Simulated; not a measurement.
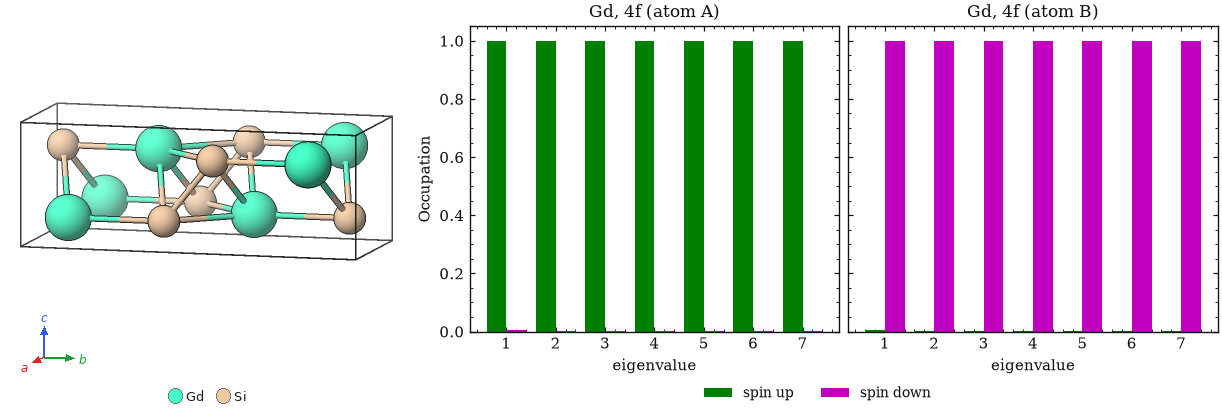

Eigenvalues of the local occupation matrix of the f shell, one panel for each unlike atom (Löwdin-orthogonalised atomic projectors). The structure is drawn too.

System: GdSi, space group Cmcm (No. 63), 8 atoms in the cell, CrB type.

```cif
data_structure
_symmetry_space_group_name_H-M 'P 1'
_symmetry_Int_Tables_number 1
_cell_length_a 5.7871
_cell_length_b 11.5741
_cell_length_c 3.8831
_cell_angle_alpha 90.000
_cell_angle_beta 90.000
_cell_angle_gamma 136.452
_cell_volume 179.19
loop_
_atom_site_label
_atom_site_type_symbol
_atom_site_fract_x
_atom_site_fract_y
_atom_site_fract_z
_atom_site_occupancy
Gd1 Gd 0.85755 0.07123 0.25000 1
Gd2 Gd 0.14245 0.42877 0.75000 1
Si1 Si 0.57264 0.21368 0.25000 1
Si2 Si 0.42736 0.28632 0.75000 1
Gd3 Gd 0.85755 0.57123 0.25000 1
Gd4 Gd 0.14245 0.92877 0.75000 1
Si3 Si 0.57264 0.71368 0.25000 1
Si4 Si 0.42736 0.78632 0.75000 1
```

DFT PBE+U, scalar-relativistic, plane waves, PAW, Ueff = 6 eV on Gd f, spin-polarised, 4×2×4 k mesh, Gaussian smearing of 0.05 eV.

> What configuration do these occupations show?

Counting eigenvalues over 0.6 as filled, Gd (atom A) has 7 filled f states (f⁷), 7 up and 0 down; the eigenvalues sum to 7.0; Gd (atom B) has 7 filled f states (f⁷), 0 up and 7 down; the eigenvalues sum to 7.0.

The run may have settled in a state above the lowest, so this need not be the ground state. The structure was built from a prototype or by substitution, so it need not be a known phase. The k mesh is coarse for this system. Spin-orbit coupling is left out, which matters for Gd.

Run time: the PBE+U single point behind this (8 atoms in its input) needed 49 s of wall time on 2 threads of Arm Neoverse V2, with a peak memory of 0.76 GiB. Launch command: `dft run input.yaml --threads 2 --pin off --max-ram 2662MiB --backend cpu --events-out ev --progress --plain --runs-dir out`. The host was shared, so the time is rough. The program was a development build.
